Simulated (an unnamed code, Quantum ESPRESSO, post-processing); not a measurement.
# In2STe, 1 layer: capacitance across a vacuum gap, part 3 of 5

Aim: potential against charge for In2STe, 1 layer facing a metal electrode, and the capacitance that follows.

Quantum ESPRESSO 7.5; plane-wave DFT, PBEsol, GBRV ultrasoft pseudopotentials; geometry by the unnamed code with PAW datasets.

So far. Step 3 (SCF with pw.x: charge -0.0449 e): Gauss's law asks for a slope of 180.95 q/A = -0.541 eV/Å in the gap; the run gives -0.539. Step 4 (Ground state: charge -0.0225 e): The electrode's potential over the Fermi level goes from 2.623 to 3.779 eV, the far face's from 4.261 to 4.358 eV.

### 5. Ground state

Input file q2.in:

```
&control
  prefix = 'q2'
  outdir = './out'
  pseudo_dir = './pseudo'
  calculation = 'scf'
  tprnfor = .true.
/
&system
  ibrav = 0
  nat = 4
  ntyp = 3
  ecutwfc = 40
  ecutrho = 200
  occupations = 'smearing'
  smearing = 'fd'
  degauss = 0.004
  assume_isolated = 'esm'
  esm_bc = 'bc3'
  tot_charge = 0.0
/
&electrons
  conv_thr = 1e-08
  mixing_beta = 0.4
  electron_maxstep = 120
  mixing_mode = 'local-TF'
  startingpot = 'file'
/
ATOMIC_SPECIES
  Te  127.6000  te_pbesol_v1.uspp.F.UPF
  In  114.8180  in_pbesol_v1.4.uspp.F.UPF
  S   32.0600  s_pbesol_v1.4.uspp.F.UPF
CELL_PARAMETERS angstrom
  4.16522127325227 0.00000000000000 -0.00000000000000
  -2.08261063662614 3.60718743501983 0.00000000000000
  -0.00000000000000 0.00000000000000 21.03824446340000
ATOMIC_POSITIONS crystal
  Te  0.333333333333 0.666666666667 0.015405052254
  In  -0.000000000000 -0.000000000000 0.086487447487
  In  -0.000000000000 -0.000000000000 0.220768701511
  S   0.333333333333 0.666666666667 0.269789846515
K_POINTS automatic
  18 18 1 0 0 0
```

Launch:

```
$ cp -r out/q1.save out/q2.save
$ OMP_NUM_THREADS=1 mpirun -n 4 pw.x -nk 4 -in q2.in > q2.out
```

Log:

```text
[banner, memory and clock lines left out]
Program PWSCF v.7.5 starts
[...]
Message from routine setup:
[...]
number of electrons       =        38.00
     number of Kohn-Sham states=           23
     kinetic-energy cutoff     =      40.0000  Ry
     charge density cutoff     =     200.0000  Ry
[...]
number of k points=    37  Fermi-Dirac smearing, width (Ry)=  0.0040
[...]
Dense  grid:   101873 G-vectors     FFT dimensions: (  36,  36, 180)
[...]
The initial density is read from file :
[...]
negative rho (up, down):  1.265E-04 0.000E+00
     Starting wfcs are   26 randomized atomic wfcs
[...]
negative rho (up, down):  1.700E-04 0.000E+00
[...]
estimated scf accuracy    <       0.02106611 Ry
[...]
negative rho (up, down):  7.681E-04 0.000E+00
[...]
estimated scf accuracy    <       0.01338140 Ry
[...]
negative rho (up, down):  3.036E-04 0.000E+00
[...]
estimated scf accuracy    <       0.00125813 Ry
[...]
negative rho (up, down):  1.120E-04 0.000E+00
[...]
estimated scf accuracy    <       0.00091484 Ry
[...]
negative rho (up, down):  3.270E-07 0.000E+00
[...]
estimated scf accuracy    <       0.00035629 Ry
[...]
negative rho (up, down):  1.671E-07 0.000E+00
[...]
estimated scf accuracy    <       0.00008609 Ry
[...]
negative rho (up, down):  3.721E-07 0.000E+00
[...]
estimated scf accuracy    <       0.00009600 Ry
[...]
negative rho (up, down):  1.648E-05 0.000E+00
[...]
estimated scf accuracy    <       0.00002496 Ry
[...]
negative rho (up, down):  3.712E-06 0.000E+00
[...]
estimated scf accuracy    <       0.00001715 Ry
[...]
negative rho (up, down):  9.192E-06 0.000E+00
[...]
estimated scf accuracy    <       0.00001785 Ry
[...]
negative rho (up, down):  9.606E-06 0.000E+00
[...]
estimated scf accuracy    <       0.00000528 Ry
[...]
negative rho (up, down):  4.509E-06 0.000E+00
[...]
estimated scf accuracy    <       0.00000245 Ry
[...]
negative rho (up, down):  2.605E-05 0.000E+00
[...]
estimated scf accuracy    <       0.00000309 Ry
[...]
negative rho (up, down):  9.238E-05 0.000E+00
[...]
estimated scf accuracy    <       0.00000138 Ry
[...]
negative rho (up, down):  1.030E-04 0.000E+00
[...]
estimated scf accuracy    <       0.00000039 Ry
[...]
negative rho (up, down):  9.600E-05 0.000E+00
[...]
estimated scf accuracy    <       0.00000009 Ry
[...]
negative rho (up, down):  1.309E-04 0.000E+00
[...]
estimated scf accuracy    <       0.00000006 Ry
[...]
negative rho (up, down):  1.421E-04 0.000E+00
[...]
estimated scf accuracy    <       0.00000015 Ry
[...]
negative rho (up, down):  1.391E-04 0.000E+00
[...]
estimated scf accuracy    <       0.00000011 Ry
[...]
negative rho (up, down):  1.392E-04 0.000E+00
[...]
estimated scf accuracy    <       0.00000002 Ry
[...]
negative rho (up, down):  1.327E-04 0.000E+00
[...]
the Fermi energy is    -5.3370 ev
!    total energy              =    -316.91244165 Ry
     estimated scf accuracy    <          1.3E-09 Ry
     smearing contrib. (-TS)   =      -0.00000061 Ry
     internal energy E=F+TS    =    -316.91244104 Ry
[...]
one-electron contribution =   -8072.09963415 Ry
     hartree contribution      =    4043.93863601 Ry
     xc contribution           =     -97.36887380 Ry
     ewald contribution        =    3808.61743089 Ry
     convergence has been achieved in  21 iterations
     negative rho (up, down):  1.327E-04 0.000E+00
[...]
Total force =     0.013303     Total SCF correction =     0.000090
[...]
```

This step gave:

* Fermi energy: -5.337 eV
* vacuum line at the lower end of the cell, over the Fermi level: 4.839 eV
* slope of the potential above: 4.31e-4 eV/Å
* vacuum line at the upper end of the cell, over the Fermi level: 5.337 eV

The run needed 21 iterations to bring the estimated error under 1e-08 Ry.

The electrode's potential over the Fermi level goes from 3.779 to 5.337 eV, the far face's from 4.358 to 4.839 eV. The neutral sheet has a gap, in which the smearing places the Fermi level.

### 6. SCF with pw.x: charge 0.0225 e

q3.in is the input of step 5 with these lines changed:

```diff
@@ -1,3 +1,3 @@
 &control
-  prefix = 'q2'
+  prefix = 'q3'
   outdir = './out'
@@ -18,3 +18,3 @@
   esm_bc = 'bc3'
-  tot_charge = 0.0
+  tot_charge = 0.0225
 /
```

Launch:

```
$ cp -r out/q2.save out/q3.save
$ OMP_NUM_THREADS=1 mpirun -n 4 pw.x -nk 4 -in q3.in > q3.out
```

Log:

```text
[banner, memory and clock lines left out]
Program PWSCF v.7.5 starts
[...]
Message from routine setup:
[...]
number of electrons       =        37.98
     number of Kohn-Sham states=           23
     kinetic-energy cutoff     =      40.0000  Ry
     charge density cutoff     =     200.0000  Ry
[...]
number of k points=    37  Fermi-Dirac smearing, width (Ry)=  0.0040
[...]
Dense  grid:   101873 G-vectors     FFT dimensions: (  36,  36, 180)
[...]
The initial density is read from file :
[...]
negative rho (up, down):  1.327E-04 0.000E+00
     Starting wfcs are   26 randomized atomic wfcs
[...]
negative rho (up, down):  1.708E-04 0.000E+00
[...]
estimated scf accuracy    <       0.02091172 Ry
[...]
negative rho (up, down):  7.392E-04 0.000E+00
[...]
estimated scf accuracy    <       0.01278461 Ry
[...]
negative rho (up, down):  3.828E-04 0.000E+00
[...]
estimated scf accuracy    <       0.00105369 Ry
[...]
negative rho (up, down):  1.559E-04 0.000E+00
[...]
estimated scf accuracy    <       0.00039812 Ry
[...]
negative rho (up, down):  4.017E-05 0.000E+00
[...]
estimated scf accuracy    <       0.00020636 Ry
[...]
negative rho (up, down):  2.007E-07 0.000E+00
[...]
estimated scf accuracy    <       0.00013750 Ry
[...]
negative rho (up, down):  2.097E-07 0.000E+00
[...]
estimated scf accuracy    <       0.00002789 Ry
[...]
negative rho (up, down):  5.571E-07 0.000E+00
[...]
estimated scf accuracy    <       0.00005445 Ry
[...]
negative rho (up, down):  2.611E-05 0.000E+00
[...]
estimated scf accuracy    <       0.00001340 Ry
[...]
negative rho (up, down):  4.587E-06 0.000E+00
[...]
estimated scf accuracy    <       0.00001179 Ry
[...]
negative rho (up, down):  3.924E-06 0.000E+00
[...]
estimated scf accuracy    <       0.00000448 Ry
[...]
negative rho (up, down):  2.259E-05 0.000E+00
[...]
estimated scf accuracy    <       0.00000216 Ry
[...]
negative rho (up, down):  7.048E-05 0.000E+00
[...]
estimated scf accuracy    <       0.00000325 Ry
[...]
negative rho (up, down):  1.058E-04 0.000E+00
[...]
estimated scf accuracy    <       0.00000051 Ry
[...]
negative rho (up, down):  1.145E-04 0.000E+00
[...]
estimated scf accuracy    <       0.00000028 Ry
[...]
negative rho (up, down):  1.365E-04 0.000E+00
[...]
estimated scf accuracy    <       0.00000009 Ry
[...]
negative rho (up, down):  1.347E-04 0.000E+00
[...]
estimated scf accuracy    <       0.00000001 Ry
[...]
negative rho (up, down):  1.367E-04 0.000E+00
[...]
estimated scf accuracy    <       0.00000001 Ry
[...]
negative rho (up, down):  1.370E-04 0.000E+00
[...]
the Fermi energy is    -6.9303 ev
!    total energy              =    -316.90198712 Ry
     estimated scf accuracy    <          1.5E-09 Ry
     smearing contrib. (-TS)   =      -0.00026738 Ry
     internal energy E=F+TS    =    -316.90171974 Ry
[...]
one-electron contribution =   -8069.03888886 Ry
     hartree contribution      =    4040.87477987 Ry
     xc contribution           =     -97.35504163 Ry
     ewald contribution        =    3808.61743089 Ry
     convergence has been achieved in  19 iterations
     negative rho (up, down):  1.370E-04 0.000E+00
[...]
Total force =     0.012638     Total SCF correction =     0.000155
[...]
```

Read from the output:

- Fermi energy: -6.930 eV
- vacuum line at the lower end of the cell, over the Fermi level: 5.305 eV
- slope of the potential above: 0.2711 eV/Å
- vacuum line at the upper end of the cell, over the Fermi level: 6.930 eV

The electrode's potential over the Fermi level goes from 5.337 to 6.930 eV, the far face's from 4.839 to 5.305 eV. The neutral sheet has a gap, in which the smearing places the Fermi level.

### 7. Self-consistent run: charge 0.0449 e

q4.in is the input of step 6 with these lines changed:

```diff
@@ -1,3 +1,3 @@
 &control
-  prefix = 'q3'
+  prefix = 'q4'
   outdir = './out'
@@ -18,3 +18,3 @@
   esm_bc = 'bc3'
-  tot_charge = 0.0225
+  tot_charge = 0.0449
 /
```

Launch:

```
$ cp -r out/q3.save out/q4.save
$ OMP_NUM_THREADS=1 mpirun -n 4 pw.x -nk 4 -in q4.in > q4.out
```

Log:

```text
[banner, memory and clock lines left out]
Program PWSCF v.7.5 starts
[...]
Message from routine setup:
[...]
number of electrons       =        37.96
     number of Kohn-Sham states=           23
     kinetic-energy cutoff     =      40.0000  Ry
     charge density cutoff     =     200.0000  Ry
[...]
number of k points=    37  Fermi-Dirac smearing, width (Ry)=  0.0040
[...]
Dense  grid:   101873 G-vectors     FFT dimensions: (  36,  36, 180)
[...]
The initial density is read from file :
[...]
negative rho (up, down):  1.369E-04 0.000E+00
     Starting wfcs are   26 randomized atomic wfcs
[...]
negative rho (up, down):  1.660E-04 0.000E+00
[...]
estimated scf accuracy    <       0.02451169 Ry
[...]
negative rho (up, down):  7.202E-04 0.000E+00
[...]
estimated scf accuracy    <       0.01504134 Ry
[...]
negative rho (up, down):  3.957E-04 0.000E+00
[...]
estimated scf accuracy    <       0.00120357 Ry
[...]
negative rho (up, down):  1.437E-04 0.000E+00
[...]
estimated scf accuracy    <       0.00052990 Ry
[...]
negative rho (up, down):  4.084E-05 0.000E+00
[...]
estimated scf accuracy    <       0.00037849 Ry
[...]
negative rho (up, down):  1.805E-07 0.000E+00
[...]
estimated scf accuracy    <       0.00012653 Ry
[...]
negative rho (up, down):  2.289E-07 0.000E+00
[...]
estimated scf accuracy    <       0.00002498 Ry
[...]
negative rho (up, down):  2.075E-06 0.000E+00
[...]
estimated scf accuracy    <       0.00004895 Ry
[...]
negative rho (up, down):  3.340E-05 0.000E+00
[...]
estimated scf accuracy    <       0.00001323 Ry
[...]
negative rho (up, down):  7.877E-06 0.000E+00
[...]
estimated scf accuracy    <       0.00001335 Ry
[...]
negative rho (up, down):  2.811E-05 0.000E+00
[...]
estimated scf accuracy    <       0.00000482 Ry
[...]
negative rho (up, down):  1.525E-05 0.000E+00
[...]
estimated scf accuracy    <       0.00000862 Ry
[...]
negative rho (up, down):  1.016E-05 0.000E+00
[...]
estimated scf accuracy    <       0.00000531 Ry
[...]
negative rho (up, down):  5.061E-05 0.000E+00
[...]
estimated scf accuracy    <       0.00000189 Ry
[...]
negative rho (up, down):  9.628E-05 0.000E+00
[...]
estimated scf accuracy    <       0.00000045 Ry
[...]
negative rho (up, down):  1.013E-04 0.000E+00
[...]
estimated scf accuracy    <       0.00000094 Ry
[...]
negative rho (up, down):  1.256E-04 0.000E+00
[...]
estimated scf accuracy    <       0.00000020 Ry
[...]
negative rho (up, down):  1.294E-04 0.000E+00
[...]
estimated scf accuracy    <       0.00000189 Ry
[...]
negative rho (up, down):  1.334E-04 0.000E+00
[...]
estimated scf accuracy    <       0.00000012 Ry
[...]
negative rho (up, down):  1.391E-04 0.000E+00
[...]
estimated scf accuracy    <       0.00000002 Ry
[...]
negative rho (up, down):  1.378E-04 0.000E+00
[...]
estimated scf accuracy    <       0.00000001 Ry
[...]
negative rho (up, down):  1.387E-04 0.000E+00
[...]
estimated scf accuracy    <       0.00000001 Ry
[...]
negative rho (up, down):  1.410E-04 0.000E+00
[...]
the Fermi energy is    -8.0823 ev
!    total energy              =    -316.88959514 Ry
     estimated scf accuracy    <          2.5E-09 Ry
     smearing contrib. (-TS)   =      -0.00051906 Ry
     internal energy E=F+TS    =    -316.88907608 Ry
[...]
one-electron contribution =   -8066.01100177 Ry
     hartree contribution      =    4037.84585932 Ry
     xc contribution           =     -97.34136452 Ry
     ewald contribution        =    3808.61743089 Ry
     convergence has been achieved in  23 iterations
     negative rho (up, down):  1.410E-04 0.000E+00
[...]
Total force =     0.013681     Total SCF correction =     0.000218
[...]
```

Read from the output:

- Fermi energy: -8.082 eV
- vacuum line at the lower end of the cell, over the Fermi level: 5.347 eV
- slope of the potential above: 0.5405 eV/Å
- vacuum line at the upper end of the cell, over the Fermi level: 8.082 eV

The electrode's potential over the Fermi level goes from 6.930 to 8.082 eV, the far face's from 5.305 to 5.347 eV.

### 8. SCF with pw.x: charge 0.0898 e

q5.in is the input of step 7 with these lines changed:

```diff
@@ -1,3 +1,3 @@
 &control
-  prefix = 'q4'
+  prefix = 'q5'
   outdir = './out'
@@ -18,3 +18,3 @@
   esm_bc = 'bc3'
-  tot_charge = 0.0449
+  tot_charge = 0.0898
 /
```

Launch:

```
$ cp -r out/q4.save out/q5.save
$ OMP_NUM_THREADS=1 mpirun -n 4 pw.x -nk 4 -in q5.in > q5.out
```

Log:

```text
[banner, memory and clock lines left out]
Program PWSCF v.7.5 starts
[...]
Message from routine setup:
[...]
number of electrons       =        37.91
     number of Kohn-Sham states=           23
     kinetic-energy cutoff     =      40.0000  Ry
     charge density cutoff     =     200.0000  Ry
[...]
number of k points=    37  Fermi-Dirac smearing, width (Ry)=  0.0040
[...]
Dense  grid:   101873 G-vectors     FFT dimensions: (  36,  36, 180)
[...]
The initial density is read from file :
[...]
negative rho (up, down):  1.409E-04 0.000E+00
     Starting wfcs are   26 randomized atomic wfcs
[...]
negative rho (up, down):  3.597E-04 0.000E+00
[...]
estimated scf accuracy    <       0.10117998 Ry
[...]
negative rho (up, down):  1.790E-03 0.000E+00
[...]
estimated scf accuracy    <       0.06095929 Ry
[...]
negative rho (up, down):  1.073E-03 0.000E+00
[...]
estimated scf accuracy    <       0.00525899 Ry
[...]
negative rho (up, down):  4.400E-04 0.000E+00
[...]
estimated scf accuracy    <       0.00372126 Ry
[...]
negative rho (up, down):  6.661E-05 0.000E+00
[...]
estimated scf accuracy    <       0.00122770 Ry
[...]
negative rho (up, down):  2.181E-07 0.000E+00
[...]
estimated scf accuracy    <       0.00293840 Ry
[...]
negative rho (up, down):  4.621E-08 0.000E+00
[...]
estimated scf accuracy    <       0.00218672 Ry
[...]
negative rho (up, down):  1.443E-07 0.000E+00
[...]
estimated scf accuracy    <       0.00147577 Ry
[...]
negative rho (up, down):  2.057E-05 0.000E+00
[...]
estimated scf accuracy    <       0.00074481 Ry
[...]
negative rho (up, down):  1.626E-05 0.000E+00
[...]
estimated scf accuracy    <       0.00027591 Ry
[...]
negative rho (up, down):  4.170E-06 0.000E+00
[...]
estimated scf accuracy    <       0.00013850 Ry
[...]
negative rho (up, down):  2.968E-06 0.000E+00
[...]
estimated scf accuracy    <       0.00001817 Ry
[...]
negative rho (up, down):  2.040E-05 0.000E+00
[...]
estimated scf accuracy    <       0.00003426 Ry
[...]
negative rho (up, down):  1.760E-05 0.000E+00
[...]
estimated scf accuracy    <       0.00005147 Ry
[...]
negative rho (up, down):  1.179E-05 0.000E+00
[...]
estimated scf accuracy    <       0.00004061 Ry
[...]
negative rho (up, down):  5.117E-06 0.000E+00
[...]
estimated scf accuracy    <       0.00000755 Ry
[...]
negative rho (up, down):  4.656E-06 0.000E+00
[...]
estimated scf accuracy    <       0.00001225 Ry
[...]
negative rho (up, down):  9.064E-05 0.000E+00
[...]
estimated scf accuracy    <       0.00000399 Ry
[...]
negative rho (up, down):  8.831E-05 0.000E+00
[...]
estimated scf accuracy    <       0.00000201 Ry
[...]
negative rho (up, down):  8.832E-05 0.000E+00
[...]
estimated scf accuracy    <       0.00000111 Ry
[...]
negative rho (up, down):  1.518E-04 0.000E+00
[...]
estimated scf accuracy    <       0.00000043 Ry
[...]
negative rho (up, down):  1.442E-04 0.000E+00
[...]
estimated scf accuracy    <       0.00000014 Ry
[...]
negative rho (up, down):  1.408E-04 0.000E+00
[...]
estimated scf accuracy    <       0.00000002 Ry
[...]
negative rho (up, down):  1.511E-04 0.000E+00
[...]
estimated scf accuracy    <       0.00000008 Ry
[...]
negative rho (up, down):  1.473E-04 0.000E+00
[...]
estimated scf accuracy    <       0.00000002 Ry
[...]
negative rho (up, down):  1.470E-04 0.000E+00
[...]
estimated scf accuracy    <       0.00000001 Ry
[...]
negative rho (up, down):  1.483E-04 0.000E+00
[...]
the Fermi energy is   -10.2975 ev
!    total energy              =    -316.85922637 Ry
     estimated scf accuracy    <          1.5E-09 Ry
     smearing contrib. (-TS)   =      -0.00095932 Ry
     internal energy E=F+TS    =    -316.85826704 Ry
[...]
one-electron contribution =   -8059.95613335 Ry
     hartree contribution      =    4031.79443348 Ry
     xc contribution           =     -97.31399806 Ry
     ewald contribution        =    3808.61743089 Ry
     convergence has been achieved in  27 iterations
     negative rho (up, down):  1.483E-04 0.000E+00
[...]
Total force =     0.017385     Total SCF correction =     0.000165
[...]
```

Read from the output:

* Fermi energy: -10.30 eV
* vacuum line at the lower end of the cell, over the Fermi level: 5.353 eV
* slope of the potential above: 1.081 eV/Å
* vacuum line at the upper end of the cell, over the Fermi level: 10.30 eV

The electrode's potential over the Fermi level goes from 8.082 to 10.297 eV, the far face's from 5.347 to 5.353 eV.

Gauss's law asks for a slope of 180.95 q/A = 1.082 eV/Å in the gap; the run gives 1.081.

Each curve counts from the Fermi level of its own run.

The potential energy (potential at -0.0449 e) oscillates, so the rows of the table below give means over windows of 2 Å about each position, cut where the curve ends. Its maxima inside the range that stand out by 2 % of the span (Å: eV): 0.3: 15.9, 3.3: 1.99, 7.5: 4.09. Its minima: -0.6: 1.39, 1.8: -9.51, 5.4: -10.3.

The runs together. Table of potential energy by z; means over each step:

| z (Å) | potential at -0.0449 e (eV) | potential at -0.0225 e (eV) | potential at 0 e (eV) | potential at 0.0225 e (eV) | potential at 0.0449 e (eV) | potential at 0.0898 e (eV) |
| --- | --- | --- | --- | --- | --- | --- |
| -10 | 4.26 | 4.36 | 4.84 | 5.31 | 5.35 | 5.35 |
| -8 | 4.26 | 4.36 | 4.84 | 5.31 | 5.35 | 5.35 |
| -6 | 4.26 | 4.36 | 4.84 | 5.31 | 5.35 | 5.35 |
| -4 | 4.26 | 4.36 | 4.84 | 5.30 | 5.35 | 5.35 |
| -2 | 4.04 | 4.14 | 4.63 | 5.09 | 5.13 | 5.14 |
| 0 | 7.84 | 7.95 | 8.44 | 8.88 | 8.92 | 8.93 |
| 2 | -5.26 | -5.15 | -4.66 | -4.19 | -4.15 | -4.13 |
| 4 | -3.84 | -3.72 | -3.22 | -2.70 | -2.62 | -2.57 |
| 6 | -4.08 | -3.93 | -3.38 | -2.81 | -2.67 | -2.51 |
| 8 | 3.86 | 4.35 | 5.24 | 6.16 | 6.64 | 7.51 |
| 10 | 3.06 | 4.00 | 5.34 | 6.71 | 7.64 | 9.41 |

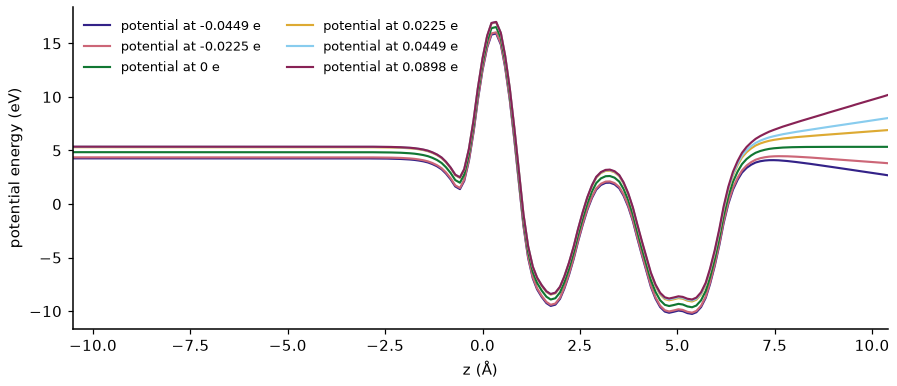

Potential energy, plotted against z.

### 9. Potential against charge, and the capacitance

Electrode's potential less the Fermi level against charge of the slab:

```
charge of the slab (1e13 e/cm²)  electrode's potential less the Fermi level (eV)
                          -2.99                                             2.62
                          -1.50                                             3.78
                           0.00                                             5.34
                           1.50                                             6.93
                           2.99                                             8.08
                           5.98                                             10.3
```

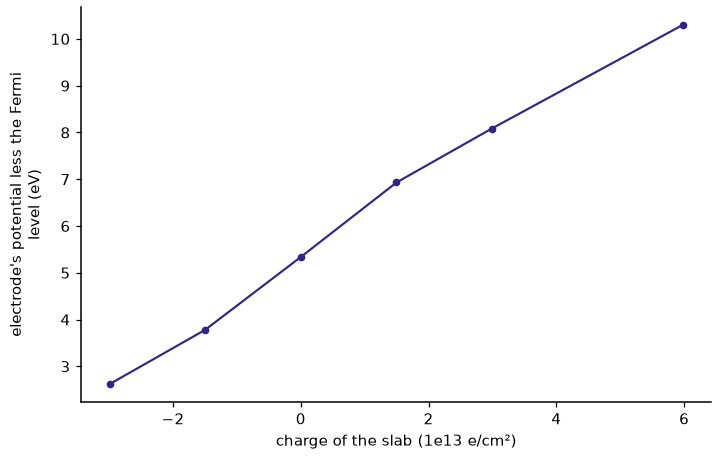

Electrode's potential less the Fermi level, plotted against charge of the slab.

Slopes between neighbouring charges; a slope that includes zero charge spans the gap. The differential capacitance by charge of the slab:

| charge of the slab (1e13 e/cm²) | differential capacitance (μF/cm²) |
| --- | --- |
| -2.24 | 2.07 |
| -0.75 | 1.54 |
| 0.75 | 1.51 |
| 2.24 | 2.07 |
| 4.48 | 2.16 |

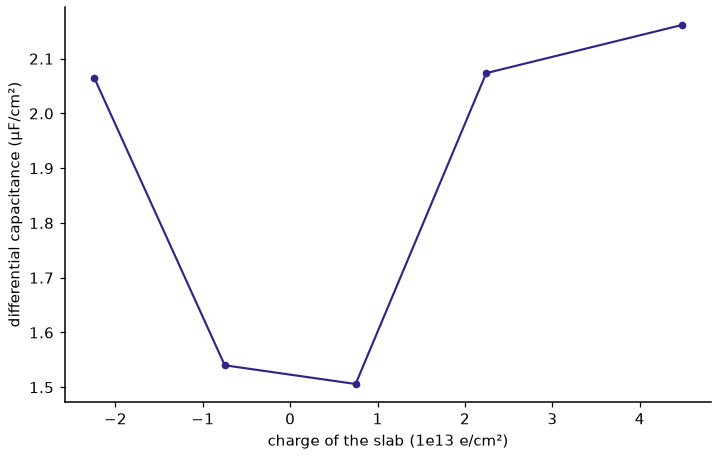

Differential capacitance against charge of the slab.

[end of part 3 of 5]

[Logs are printed without paths, hosts, clocks, repeated set-up lines and the standing remarks that a program may print on its own settings, such as how far it seeks lower states.]

[Hosts, paths, dates, database ids (printed as entryN), source tags and the programs' standing remarks are cut or masked in the printed files.]

[Maps of the electrostatic potential energy from the unnamed code leave out the sawtooth potential of an applied field or a dipole correction, so their vacuum need not be flat; planar profiles and work functions include it.]
